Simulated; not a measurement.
# HfSi2N4 monolayer: gap against applied field, fitted and tested on a withheld row

System: HfSi2N4 monolayer, 4 N, 2 Si and 1 Hf in the cell. Cell as run: a = 3.020, b = 3.020, c = 24.941 Å, angles 90.0, 90.0, 120.0°, 7 atoms. From the study “HfSi2N4 monolayer in a perpendicular field”.

Method: plane-wave DFT, PBE-D3(BJ), built-in PAW; response to a field along the normal, atoms held. The program's warnings: xc potential rough in thin density. Semilocal functionals give gaps that are too small, and excitons are not included. The field series itself is without spin-orbit coupling. The outer anions sit over the metal atoms, one of several polytypes of such layers and not the lowest for every compound.

The smaller of the gaps on the path and on the k-mesh, counted as 0 under 0.03 eV.

Computed values, one withheld:

```tsv
applied field (V/Å)	gap (eV)
-0.25	1.5672
-0.03	1.5742
0	1.5744
0.03	1.5742
0.15	?
0.25	1.5672
```

Q: What gap should the row at applied field = 0.15 V/Å hold? Fit a suitable law to the other rows.

**Law.** A field shifts band edges to first order where they sit on different layers and to second order through mixing, so the gap is fitted as a parabola in the field. In symbols, E_g = c0 + c1 F + c2 F², with gap in eV.

**Fit.** Least squares on 5 rows gives c0 = 1.57434, c1 = 0 and c2 = -0.114175.

```tsv
applied field (V/Å)	computed	fit	computed − fit
-0.25	1.5672	1.56720	0.00000
-0.03	1.5742	1.57424	-0.00004
0	1.5744	1.57434	0.00006
0.03	1.5742	1.57424	-0.00004
0.25	1.5672	1.56720	0.00000
```

The linear term is 0 eV per V/Å and the quadratic one -0.114 eV per (V/Å)².

**Prediction.** At applied field = 0.15 V/Å the law predicts 1.57177 eV. The computed value is 1.5717 eV, within one unit of its last digit of the prediction. The row lies between fitted rows, so this is an interpolation. The miss is of the size of the rounding of the printed values.

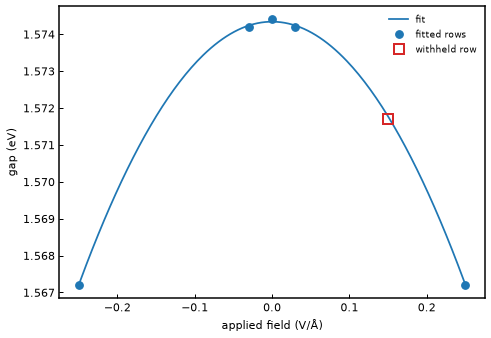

The rows, the fitted law and the withheld row.

Measured cost of this study's runs, whether or not they are used above (PBE-D3(BJ), HfSi2N4, 7 atoms, k-mesh 18×18×1, cutoff 420 eV), all on 2 threads of Arm Neoverse V2, shared host:

| run | runs | wall time |
| --- | --- | --- |
| SCF, bands and DOS | 2 | 47 to 53 s each |
| SCF and bands | 4 | 28 to 30 s each |

[Logs are printed without paths, hosts, clocks, repeated set-up lines and the standing remarks that a program may print on its own settings, such as how far it seeks lower states.]

[Hosts, paths, dates, database ids (printed as entryN), source tags and the programs' standing remarks are cut or masked in the printed files.]

[Maps of the electrostatic potential energy from the program leave out the sawtooth potential of an applied field or a dipole correction, so their vacuum need not be flat; planar profiles and work functions include it.]
